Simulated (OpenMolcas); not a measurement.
# triplet [AlH4]−: a chain of runs

Wanted: the energy (UHF/STO-3G), then a single-point energy (CASSCF(2,2)/STO-3G), then a single-point energy (CASPT2(2,2)/STO-3G), then a single-point energy (SC-NEVPT2(2,2)/STO-3G), then the energy (MRCI(2,2)/STO-3G) of triplet [AlH4]−. 

The calculation is run with OpenMolcas 26.06.

## Step 1: The molecule

The species is [AlH4]− (5 atoms), meant as a triplet with charge -1. SMILES of the parent species: `[AlH4-]`. The shape comes from GFN2-xTB, which is rough for such elements, and wasn't checked as a minimum. That shape belongs to the parent species and isn't relaxed for this state.

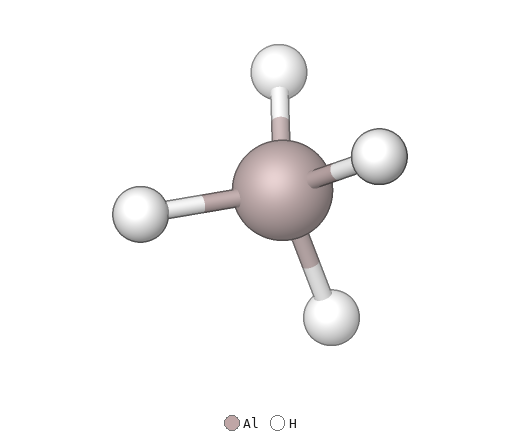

Viewed from a chosen angle; aluminium light grey, hydrogen white.

## Step 2: The energy at UHF/STO-3G (run 1)

File struct.xyz:

```xyz
5

Al    -0.000020     0.000060    -0.001080
H      1.443510    -0.504270     0.556410
H     -1.182970    -0.604500     0.939130
H     -0.203840    -0.517130    -1.530710
H     -0.056670     1.625850     0.036250
```

File step1.inp:

```
&GATEWAY
  BasLib=$CurrDir
  Coord=struct.xyz
  Basis=STO-3G
  Group=NoSym

&SEWARD

&SCF
  UHF
  Charge=-1
  Spin=3
  Scramble=0.25
  PrOrbitals=1 1
```

The basis set STO-3G is read from a file made from the Basis Set Exchange's data (not shown).

On the command line:

```console
$ export MOLCAS_MEM=1860
$ pymolcas step1.inp > step1.log
```

What it wrote:

```text
--- Start Module: gateway ---
[...]
--- Stop Module: gateway /rc=_RC_ALL_IS_WELL_ ---
--- Start Module: seward ---
[...]
      Basis functions           13
--- Stop Module: seward /rc=_RC_ALL_IS_WELL_ ---
--- Start Module: scf ---
[...]
       Convergence after  16 Iterations
[...]
::    Total SCF energy                               -240.7134690707
[...]
      Total spin, S                                     1.0003079482
[...]
      Total electronic charge=   18.000000
      Total            charge=   -1.000000
[...]
      Dipole Moment (debye):
      Origin of the operator (angstrom)=   -0.0000    0.0001   -0.0009
                   X= -2.9763E-01               Y= -7.5018E-01               Z= -2.2251E+00           Total=  2.3669E+00
      Center of Charge (angstrom)
[...]
--- Stop Module: scf /rc=_RC_ALL_IS_WELL_ ---
[...]
```

It took 1.8 s on 1 thread of Arm Neoverse V1, shared host; peak memory 0.37 GiB.

## Step 3: A single-point energy at CASSCF(2,2)/STO-3G (run 2)

struct.xyz is that of step 2.

File step2.input:

```
* AlH4 CASSCF
>>> EXPORT MOLCAS_PRINT=2

&gateway
  baslib = $CurrDir
  coord = struct.xyz
  basis = STO-3G
  group = NoSym

&seward

&rasscf
  fileorb = $CurrDir/step1.UnaOrb
  spin = 3
  nactel = 2 0 0
  inactive = 8
  ras2 = 2
  orblisting = Nothing
  orbappear = Compact
```

The basis set STO-3G is read from a file made from the Basis Set Exchange's data (not shown).

On the command line:

```console
$ export MOLCAS_MEM=1860
$ pymolcas step2.input > step2.log
```

What it wrote:

```text
--- Start Module: gateway ---
[...]
--- Stop Module: gateway /rc=_RC_ALL_IS_WELL_ ---
--- Start Module: seward ---
[...]
      Basis functions           13
--- Stop Module: seward /rc=_RC_ALL_IS_WELL_ ---
--- Start Module: rasscf ---
[...]
      Number of active orbitals                  2
[...]
      Spin quantum number                      1.0
[...]
      Active orbitals                            2
[...]
      Number of CSFs                             1
[...]
      Number of root(s) required                 1
[...]
      Convergence after  8 iterations
[...]
      printout of CI-coefficients larger than  0.05 for root  1
      energy=    -240.713247
      conf/sym  11     Coeff  Weight
             1  uu   1.00000 1.00000
      Natural orbitals and occupation numbers for root  1
      sym 1:   1.000000   1.000000
      ************************************************************************************************************************
      *                                                    Final results                                                     *
[...]
::    RASSCF root number  1 Total energy:   -240.71324650
[...]
      Total electronic charge=   18.000000
      Total            charge=   -1.000000
[...]
      Dipole Moment (debye):
      Origin of the operator (angstrom)=   -0.0000    0.0001   -0.0009
                   X= -2.9770E-01               Y= -7.5041E-01               Z= -2.2260E+00           Total=  2.3679E+00
      Center of Charge (angstrom)
[...]
--- Stop Module: rasscf /rc=_RC_ALL_IS_WELL_ ---
[...]
```

Run time: 1.7 s. Hardware: 1 thread of Arm Neoverse V1, shared host; peak memory 0.37 GiB.

## Step 4: A single-point energy at CASPT2(2,2)/STO-3G (run 3)

struct.xyz is that of step 3.

File step3.inp:

```
&GATEWAY
 BasLib = $CurrDir
 Coord = struct.xyz
 Basis = STO-3G
 Group = NoSym

&SEWARD

&RASSCF
 FileOrb = $CurrDir/step2.RasOrb
 Spin = 3
 Nactel = 2 0 0
 Inactive = 8
 Ras2 = 2
 OrbListing = Nothing
 OrbAppear = Compact

&CASPT2
 Imaginary = 0.1
 Frozen = 5
```

The basis set STO-3G is read from a file made from the Basis Set Exchange's data (not shown).

On the command line:

```console
$ export MOLCAS_MEM=1860
$ pymolcas step3.inp > step3.log
```

What it wrote:

```text
--- Start Module: gateway ---
[...]
--- Stop Module: gateway /rc=_RC_ALL_IS_WELL_ ---
[...]
      Basis functions           13
[...]
--- Start Module: rasscf ---
[...]
      Number of active orbitals                  2
[...]
      Spin quantum number                      1.0
[...]
      Active orbitals                            2
[...]
      Number of CSFs                             1
[...]
      Number of root(s) required                 1
[...]
      Convergence after  4 iterations
[...]
      printout of CI-coefficients larger than  0.05 for root  1
      energy=    -240.713247
      conf/sym  11     Coeff  Weight
             1  uu   1.00000 1.00000
      Natural orbitals and occupation numbers for root  1
      sym 1:   1.000000   1.000000
      ************************************************************************************************************************
      *                                                    Final results                                                     *
[...]
::    RASSCF root number  1 Total energy:   -240.71324650
[...]
      Total electronic charge=   18.000000
      Total            charge=   -1.000000
[...]
      Dipole Moment (debye):
      Origin of the operator (angstrom)=   -0.0000    0.0001   -0.0009
                   X= -2.9770E-01               Y= -7.5041E-01               Z= -2.2260E+00           Total=  2.3679E+00
      Center of Charge (angstrom)
[...]
--- Stop Module: rasscf /rc=_RC_ALL_IS_WELL_ ---
--- Start Module: caspt2 ---
[...]
      E2 (Variational):          -0.0309950932
      Total energy:            -240.7442415979
[...]
      Reference weight:           0.98273
[...]
::    CASPT2 Root  1     Total energy:   -240.74424160
[...]
--- Stop Module: caspt2 /rc=_RC_ALL_IS_WELL_ ---
[...]
```

Run time: 1.7 s. Hardware: 1 thread of Arm Neoverse V1, shared host; peak memory 0.37 GiB.

## Step 5: A single-point energy at SC-NEVPT2(2,2)/STO-3G (run 4)

struct.xyz is that of step 4.

File step4.inp:

```
>>> EXPORT MOLCAS_PRINT=2

&GATEWAY
 BasLib
 $CurrDir
 Coord
 struct.xyz
 Basis
 STO-3G
 Group
 NoSym

&SEWARD

&RASSCF
 FileOrb
 $CurrDir/step2.RasOrb
 Spin
 3
 Nactel
 2 0 0
 Inactive
 8
 Ras2
 2
 OrbListing
 Nothing
 OrbAppear
 Compact

&CASPT2
 SC-NEVPT2
 Frozen
 5
```

The basis set STO-3G is read from a file made from the Basis Set Exchange's data (not shown).

On the command line:

```console
$ export MOLCAS_MEM=1860
$ pymolcas step4.inp > step4.log
```

What it wrote:

```text
--- Start Module: gateway ---

                                              &GATEWAY

                       available to each process: 1.9 GB of memory, 1 thread

 Basis Set     1 Label: AL.STO-3G
 Basis set is read from library:.
 basistype.tbl is not found

 Basis Set     2 Label: H.STO-3G
 Basis set is read from library:.
 basistype.tbl is not found

++    Symmetry information:
      ---------------------

                    Character Table for C1

[... 205 lines left out ...]
      Note: transformation to natural orbitals
[... 7 lines left out ...]
      Natural orbitals and occupation numbers for root  1
[... 20 lines left out ...]
      Final state energy(ies):
[... 62 lines left out ...]
      Natural orbitals for root   1 are written to the RASORB.1 file
[... 75 lines left out ...]
 Compute H0 matrices for state    1
[... 14 lines left out ...]
--- Stop Module: caspt2 /rc=-6 ---

.########################.
.# Non-zero return code #.
.########################.

    Timing: Wall=1.48 User=1.11 System=0.36
```

It took 1.7 s on 1 thread of Arm Neoverse V1, shared host; peak memory 0.37 GiB.

The run ended with an error.

## Step 6: A single-point energy at MRCI(2,2)/STO-3G (run 5)

struct.xyz is that of step 5.

File step5.inp:

```
* AlH4 MRCI
>>> EXPORT MOLCAS_PRINT=2

&GATEWAY
 BasLib=$CurrDir
 Coord=struct.xyz
 Basis=STO-3G
 Group=NoSym

&SEWARD

&RASSCF
 FileOrb=$CurrDir/step2.RasOrb
 Spin=3
 Nactel=2 0 0
 Inactive=8
 Ras2=2
 OrbListing=Nothing
 OrbAppear=Compact

&MOTRA
 LumOrb
 Frozen=5

&GUGA
 Electrons=8
 Spin=3
 Inactive=3
 Active=2
 CIAll=1

&MRCI
 SDCI
```

The basis set STO-3G is read from a file made from the Basis Set Exchange's data (not shown).

On the command line:

```console
$ export MOLCAS_MEM=1860
$ pymolcas step5.inp > step5.log
```

What it wrote:

```text
--- Start Module: gateway ---
[...]
--- Stop Module: gateway /rc=_RC_ALL_IS_WELL_ ---
[...]
      Basis functions           13
[...]
      Number of active orbitals                  2
[...]
      Spin quantum number                      1.0
[...]
      Active orbitals                            2
[...]
      Number of CSFs                             1
[...]
      Number of root(s) required                 1
[...]
      Convergence after  4 iterations
[...]
      printout of CI-coefficients larger than  0.05 for root  1
      energy=    -240.713247
      conf/sym  11     Coeff  Weight
             1  uu   1.00000 1.00000
      Natural orbitals and occupation numbers for root  1
      sym 1:   1.000000   1.000000
      ************************************************************************************************************************
      *                                                    Final results                                                     *
[...]
::    RASSCF root number  1 Total energy:   -240.71324650
[...]
      Dipole Moment (debye):
      Origin of the operator (angstrom)=   -0.0000    0.0001   -0.0009
                   X= -2.9770E-01               Y= -7.5041E-01               Z= -2.2260E+00           Total=  2.3679E+00
      Center of Charge (angstrom)
[...]
--- Start Module: guga ---
[...]
--- Stop Module: guga /rc=_RC_ALL_IS_WELL_ ---
--- Start Module: mrci ---
[...]
       (But an ACPF correction will be computed)
       USE THE DEFAULT ACPF G-VALUE GFAC=  0.25000000000000000
[...]
                      CI ENERGY:  -240.76034639
[...]
                ACPF CORRECTION:    -0.00293634
[...]
      Total electronic charge=   18.000000
      Total            charge=   -1.000000
[...]
     ACPF CORRECTION:     -0.00293634
[...]
  CI State   1     Total energy:   -240.76034639     QDav:     -0.00399820     QACPF:     -0.00293634
[...]
```

It took 1.8 s on 1 thread of Arm Neoverse V1, shared host; peak memory 0.37 GiB.

## Step 7: Summary of results

| quantity | value |
| --- | --- |
| run 1, UHF/STO-3G: total energy | -240.71347 Eh |
| run 1, UHF/STO-3G: HOMO energy (highest over α and β) | 10.58 eV |
| run 1, UHF/STO-3G: LUMO energy (lowest over α and β) | 11.11 eV |
| run 1, UHF/STO-3G: ⟨S²⟩ | 2.001 |
| run 2, CASSCF(2,2)/STO-3G: total energy | -240.71325 Eh |
| run 3, CASPT2(2,2)/STO-3G: total energy | -240.74424 Eh |
| run 5, MRCI(2,2)/STO-3G: total energy | -240.76035 Eh |
| run 4, SC-NEVPT2(2,2)/STO-3G | no result (crashed) |

**Reading.** The HOMO (run 1, UHF/STO-3G) lies at positive energy, 10.58 eV: the electron is unbound at this level or held by a compact basis; values depend on the basis. 1 of the 5 runs did not end normally.
